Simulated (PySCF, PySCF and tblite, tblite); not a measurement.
# C₅H₅F₃O₂: a path driven as rotation about a bond, and NMR exchange, part 2 of 2

PySCF and tblite. Atoms count from 0. The steps go on from the part before.

### 7 Shieldings, saddle of leg 1: PBE0/pcSseg-1 in tetrahydrofuran

Job settings and geometry (Å):

```
{"job": {"kind": "nmr", "xc": "PBE0", "basis": "pcSseg-1", "solvent": "tetrahydrofuran", "pop": false}, "charge": 0, "multiplicity": 1}
C     -2.556059     0.017428    -0.627869
C     -1.210648    -0.651596    -0.596211
O     -1.021702    -1.799874    -0.906660
C     -0.106873     0.254806    -0.172147
C      1.024942    -0.200880     0.366414
O      1.250922    -1.480444     0.735040
C      2.152441     0.757245     0.746547
F      3.344447     0.261678     0.377444
F      2.214230     0.978382     2.065422
F      2.030781     1.955456     0.158398
H     -2.550479     0.803428    -1.380821
H     -2.763537     0.475817     0.336661
H     -3.328601    -0.707662    -0.867466
H     -0.244138     1.314052    -0.321956
H      1.764275    -1.977837     0.087206
```

Standard output:

```text
coarse grid: 13960 points
cycle   1  E = -642.4028299344  dE =  1.798e+00  |g| = 1.259e+00  |ddm| = 3.561e+00
cycle   2  E = -641.8708558072  dE =  5.320e-01  |g| = 2.148e+00  |ddm| = 2.751e+00
cycle   3  E = -642.6762860879  dE = -8.054e-01  |g| = 2.379e-01  |ddm| = 2.080e+00
cycle   4  E = -642.6855229771  dE = -9.237e-03  |g| = 1.132e-01  |ddm| = 2.527e-01
cycle   5  E = -642.6876084423  dE = -2.085e-03  |g| = 2.816e-02  |ddm| = 9.187e-02
cycle   6  E = -642.6877689999  dE = -1.606e-04  |g| = 6.949e-03  |ddm| = 2.279e-02
cycle   7  E = -642.6877783603  dE = -9.360e-06  |g| = 2.890e-03  |ddm| = 6.640e-03
final grid: 140128 points
cycle   8  E = -642.7859162517  dE = -3.699e-05  |g| = 1.319e-02  |ddm| = 3.302e-02
cycle   9  E = -642.7858462290  dE =  7.002e-05  |g| = 2.361e-02  |ddm| = 2.680e-02
cycle  10  E = -642.7859486706  dE = -1.024e-04  |g| = 1.811e-03  |ddm| = 1.846e-02
cycle  11  E = -642.7859492674  dE = -5.967e-07  |g| = 3.947e-04  |ddm| = 1.499e-03
cycle  12  E = -642.7859492911  dE = -2.369e-08  |g| = 1.703e-04  |ddm| = 3.444e-04
cycle  13  E = -642.7859492975  dE = -6.409e-09  |g| = 4.509e-05  |ddm| = 1.514e-04
cycle  14  E = -642.7859492979  dE = -4.211e-10  |g| = 1.117e-05  |ddm| = 4.403e-05
converged SCF energy = -642.7859492979

GIAO shielding tensors (ppm)
atom      isotropic    diamagn.    paramagn.     s11        s22        s33       span
  0 C      151.849     252.261    -100.412    129.394    135.064    191.089     61.695
  1 C      -17.649     245.565    -263.214   -106.165    -46.746     99.963    206.128
  2 O     -309.148     402.608    -711.756   -895.662   -381.808    350.026   1245.688
  3 C       58.965     262.304    -203.339    -43.293     76.482    143.706    186.998
  4 C       28.044     250.992    -222.948    -64.775     52.991     95.917    160.692
  5 O      248.860     390.270    -141.410    176.780    217.628    352.172    175.392
  6 C       56.991     243.720    -186.729     50.339     58.565     62.070     11.731
  7 F      264.358     469.437    -205.079    180.594    264.067    348.413    167.819
  8 F      255.638     470.658    -215.020    174.003    249.912    343.000    168.997
  9 F      265.487     475.559    -210.072    185.738    256.003    354.719    168.981
 10 H       29.041      28.769       0.272     25.973     28.450     32.701      6.728
 11 H       29.019      29.407      -0.388     26.032     29.075     31.951      5.919
 12 H       29.585      27.653       1.931     26.297     27.740     34.717      8.419
 13 H       24.789      34.664      -9.875     20.181     22.905     31.282     11.102
 14 H       27.993      31.264      -3.270     21.093     22.582     40.306     19.213
```

Run time: 36 s. Hardware: 1 thread of Intel Xeon Platinum 8488C, shared host; peak memory 0.9 GiB.

In short: HOMO -7.59 eV, LUMO -1.87 eV; dipole 2.54 D.

### 8 Shieldings, end: PBE0/pcSseg-1 in tetrahydrofuran

Job settings and geometry (Å):

```
{"job": {"kind": "nmr", "xc": "PBE0", "basis": "pcSseg-1", "solvent": "tetrahydrofuran", "pop": false}, "charge": 0, "multiplicity": 1}
C     -2.595267     0.090032    -0.480096
C     -1.309123    -0.676725    -0.301015
O     -1.207887    -1.859286    -0.511862
C     -0.186822     0.169551     0.158837
C      1.056065    -0.289687     0.370909
O      1.443682    -1.551131     0.195742
C      2.111777     0.702166     0.845358
F      3.300861     0.101981     1.028098
F      1.783364     1.277990     2.008602
F      2.308423     1.694697    -0.031913
H     -2.452254     0.876682    -1.217909
H     -2.879726     0.555265     0.461189
H     -3.384313    -0.579721    -0.809682
H     -0.383200     1.215336     0.333056
H      2.380236    -1.689593     0.400434
```

Standard output:

```text
coarse grid: 13960 points
cycle   1  E = -642.4037125201  dE =  1.834e+00  |g| = 1.264e+00  |ddm| = 3.578e+00
cycle   2  E = -641.8659445806  dE =  5.378e-01  |g| = 2.156e+00  |ddm| = 2.963e+00
cycle   3  E = -642.6834258598  dE = -8.175e-01  |g| = 2.291e-01  |ddm| = 2.262e+00
cycle   4  E = -642.6918833949  dE = -8.458e-03  |g| = 1.160e-01  |ddm| = 2.600e-01
cycle   5  E = -642.6941199685  dE = -2.237e-03  |g| = 2.832e-02  |ddm| = 9.912e-02
cycle   6  E = -642.6942820440  dE = -1.621e-04  |g| = 5.859e-03  |ddm| = 2.190e-02
cycle   7  E = -642.6942883816  dE = -6.338e-06  |g| = 2.504e-03  |ddm| = 5.407e-03
final grid: 140128 points
cycle   8  E = -642.7918592026  dE = -3.850e-05  |g| = 1.313e-02  |ddm| = 3.341e-02
cycle   9  E = -642.7917896253  dE =  6.958e-05  |g| = 2.356e-02  |ddm| = 2.802e-02
cycle  10  E = -642.7918909056  dE = -1.013e-04  |g| = 1.796e-03  |ddm| = 1.951e-02
cycle  11  E = -642.7918915045  dE = -5.989e-07  |g| = 3.831e-04  |ddm| = 1.465e-03
cycle  12  E = -642.7918915264  dE = -2.195e-08  |g| = 1.583e-04  |ddm| = 3.336e-04
cycle  13  E = -642.7918915319  dE = -5.423e-09  |g| = 3.107e-05  |ddm| = 1.282e-04
cycle  14  E = -642.7918915321  dE = -1.967e-10  |g| = 1.327e-05  |ddm| = 3.376e-05
converged SCF energy = -642.7918915321

GIAO shielding tensors (ppm)
atom      isotropic    diamagn.    paramagn.     s11        s22        s33       span
  0 C      151.513     252.015    -100.502    130.327    132.772    191.439     61.111
  1 C      -13.779     244.185    -257.964    -97.471    -45.118    101.253    198.725
  2 O     -283.989     402.429    -686.418   -855.247   -352.119    355.400   1210.647
  3 C       77.644     260.377    -182.733    -13.546     99.424    147.053    160.599
  4 C       27.795     252.407    -224.612    -60.663     39.766    104.281    164.944
  5 O      193.840     389.746    -195.906     88.265    191.748    301.508    213.243
  6 C       56.994     245.767    -188.773     47.812     58.772     64.398     16.586
  7 F      275.981     470.251    -194.271    189.181    291.040    347.721    158.540
  8 F      244.211     474.272    -230.061    168.204    225.293    339.135    170.932
  9 F      243.644     475.045    -231.401    167.330    224.842    338.759    171.429
 10 H       29.072      29.272      -0.200     25.952     28.939     32.324      6.372
 11 H       29.073      28.920       0.153     25.927     28.982     32.308      6.381
 12 H       29.787      27.643       2.144     26.504     27.956     34.902      8.398
 13 H       25.535      34.781      -9.247     21.265     23.172     32.167     10.902
 14 H       24.868      30.203      -5.335     16.625     25.479     32.501     15.876
```

It took 35 s on 1 thread of Intel Xeon Platinum 8488C, shared host; peak memory 0.9 GiB.

Key values: HOMO -7.39 eV, LUMO -1.71 eV; dipole 2.59 D.

### 9 Kinetics and line shapes

Job settings and geometry (Å):

```
{"job": {"smiles": "CC(=O)C=C(O)C(F)(F)F", "charge": 0, "mult": 1, "motion": "rotation", "what": "enol ether", "atoms": [4, 5], "drives": [{"terms": [["t", [3, 4, 5, 14], 0.5], ["t", [6, 4, 5, 14], 0.5]], "by": 180, "n": 12}], "study": "path", "level": {"kind": "nmr", "xc": "PBE0", "basis": "pcSseg-1", "solvent": "tetrahydrofuran"}, "fields": [200, 500, 700], "first": 4, "seed": 140, "kind": "path"}, "charge": 0, "multiplicity": 1}
C     -2.460446    -0.058231    -0.622537
C     -1.147362    -0.648080    -0.208413
O     -0.951829    -1.856877    -0.164484
C     -0.101279     0.306491     0.142927
C      1.111073    -0.148946     0.524437
O      1.454770    -1.417898     0.613196
C      2.243298     0.800250     0.894162
F      3.268156     0.702035     0.039587
F      2.721762     0.554350     2.116964
F      1.850545     2.081273     0.880607
H     -2.315318     0.580408    -1.491694
H     -2.853903     0.558078     0.183500
H     -3.168149    -0.847388    -0.860634
H     -0.306918     1.360702     0.094257
H      0.651187    -1.958177     0.346539
```

Standard output:

```text
stationary points (kcal/mol above the start)
  n  kind          group   xTB      DFT    lowest mode
  0  minimum      C1       0.00     0.00      13.0
  1  saddle       C1      14.88    15.32    -513.8
  2  minimum      Cs      10.35    11.61      18.8

GFN2-xTB energies: T/K, barrier G, reaction G (kcal/mol), k forward, k back (1/s)
 150.00    13.89    10.20   1.83e-08   2.63e+07
 200.00    13.85    10.15    0.00304   7.58e+08
 250.00    13.82    10.10       4.31   5.87e+09
 298.15    13.79    10.05        481   2.24e+10
 350.00    13.77     9.98   1.84e+04   6.31e+10
 400.00    13.75     9.92   2.55e+05   1.34e+11
 500.00    13.74     9.78   1.03e+07   3.87e+11

PBE0/pcSseg-1 + D3(BJ), IEF-PCM tetrahydrofuran energies: T/K, barrier G, reaction G (kcal/mol), k forward, k back (1/s)
 150.00    14.33    11.46   4.18e-09   4.17e+08
 200.00    14.29    11.42      0.001   6.03e+09
 250.00    14.26    11.37       1.78   3.08e+10
 298.15    14.23    11.31        229   8.98e+10
 350.00    14.21    11.25   9.77e+03   2.06e+11
 400.00    14.19    11.18   1.47e+05   3.77e+11
 500.00    14.18    11.04    6.6e+06   8.86e+11
```

Barriers by level (kcal/mol; entropies in cal/(mol K)). Zero-point and thermal terms come from xTB in every row. ΔG‡ leaves symmetry out; the rate counts one path; effective ΔG‡, where given, is the barrier that would give that rate by Eyring's equation alone:

| level | ΔE‡ | with zero-point | ΔH‡ | ΔS‡ | ΔG‡ (298 K) | ΔE of reaction | k at 298 K (1/s) | effective ΔG‡ |
| --- | --- | --- | --- | --- | --- | --- | --- | --- |
| GFN2-xTB | 14.88 | 13.96 | 14.16 | 1.2 | 13.79 | 10.35 | 4.8e+02 | 13.79 |
| PBE0/pcSseg-1 + D3(BJ), IEF-PCM tetrahydrofuran | 15.32 | 14.40 | 14.60 | 1.2 | 14.23 | 11.61 | 2.3e+02 | 14.23 |

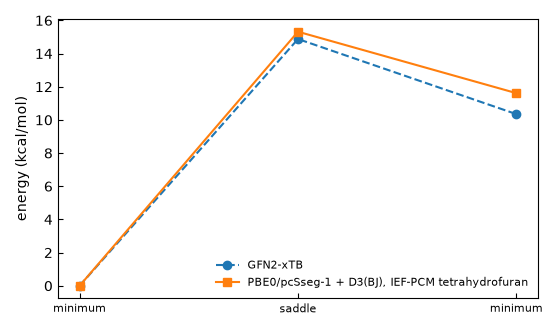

The xTB stationary points, at both levels.

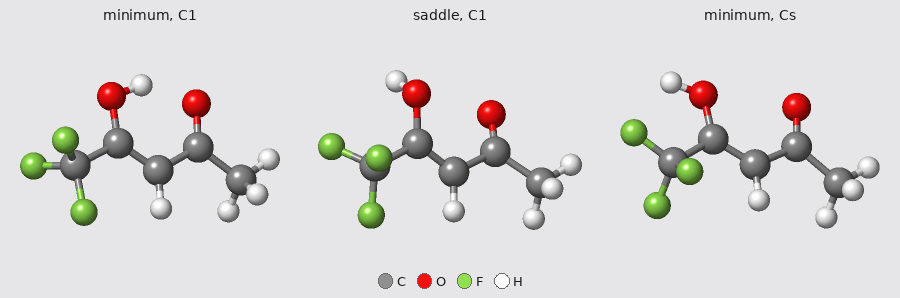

The stationary points in order.

Sites that the driver pairs across this motion, and where their lines would merge (no couplings; faster rotations, inversion at nitrogen or exchange between molecules can average them sooner):

| nucleus | sites: shielding (ppm) | proton frequency (MHz) | spread (Hz) | coalescence (K) | lines at 298 K |
| --- | --- | --- | --- | --- | --- |
| 17O | O2: -183.2; O2 (end): -284.0 | 700 | 9571 | not given | – |
| 1H | H14: 17.54; H14 (end): 24.87 | 700 | 5128 | not given | – |
| 19F | F7, F8, F9: 262.1; F7, F8, F9 (end): 254.6 | 700 | 4966 | not given | – |
| 13C | C1: -25.4; C1 (end): -13.8 | 700 | 2054 | not given | – |
| 13C | C4: 17.6; C4 (end): 27.8 | 700 | 1798 | not given | – |
| 17O | O5: 182.3; O5 (end): 193.8 | 700 | 1092 | not given | – |
| 13C | C3: 81.7; C3 (end): 77.6 | 700 | 715 | not given | – |
| 13C | C0: 153.5; C0 (end): 151.5 | 700 | 355 | not given | – |

A dash: the driver gave no coalescence for this row (it judged the minor form too scarce).

Rows that set an atom against itself at the end compare its shielding in the two forms.

Lines of quadrupolar nuclei are broad, so their coalescence could hardly be seen.

### 10 Outcome

The summary covers parts 1 to 2.

| quantity | value |
| --- | --- |
| barrier (PBE0/pcSseg-1 + D3(BJ), IEF-PCM tetrahydrofuran) | ΔE‡ 15.3, ΔG‡(298 K) 14.2 kcal/mol |
| barrier (GFN2-xTB) | ΔE‡ 14.9 kcal/mol |
| rate at 298 K | 2.3e+02 s⁻¹ |
| end of the path | 11.6 kcal/mol from the start |

What this shows: The barrier is 15.3 kcal/mol at the DFT level (xTB: 14.9); with thermal terms and the count of paths the DFT value gives a rate of 2.3e+02 s⁻¹ at 298 K. An error of 1.4 kcal/mol changes that rate tenfold.
